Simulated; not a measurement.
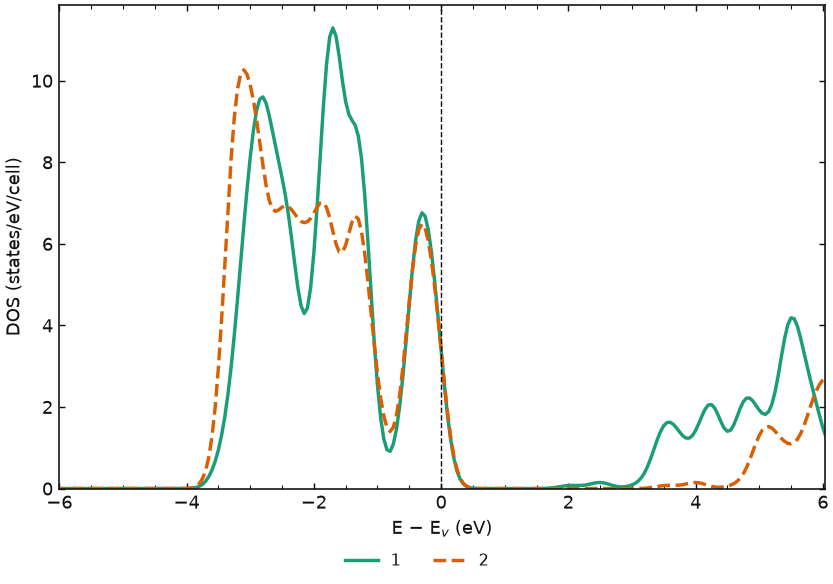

Total densities of states of RbAgBr2, space group R-3m, 4 atoms in the cell, by two methods on the same cell. The curves are built from the levels of the k mesh with Gaussians 0.4 eV wide, which also blur the band edges. Each is counted from its own valence-band top.

Q: Which curve is which? The methods: HSE06, PBEsol.

A: 1 is PBEsol; 2 is HSE06. PBEsol gives a gap of 2.03 eV and HSE06 gives a gap of 3.55 eV.

Settings. PBEsol: DFT, PBEsol, plane waves, PAW, no spin polarisation, 4×4×4 k mesh, 420 eV cutoff. HSE06: DFT, HSE06, plane waves, PAW, no spin polarisation, 4×4×4 k mesh, 420 eV cutoff.

Run times: of two timed runs behind this (inputs of 4 atoms), the shorter took 2.4 s of wall time and the longer 47 s, on 4 threads of Arm Neoverse N1. The hosts were shared with other jobs. The program was a development build.
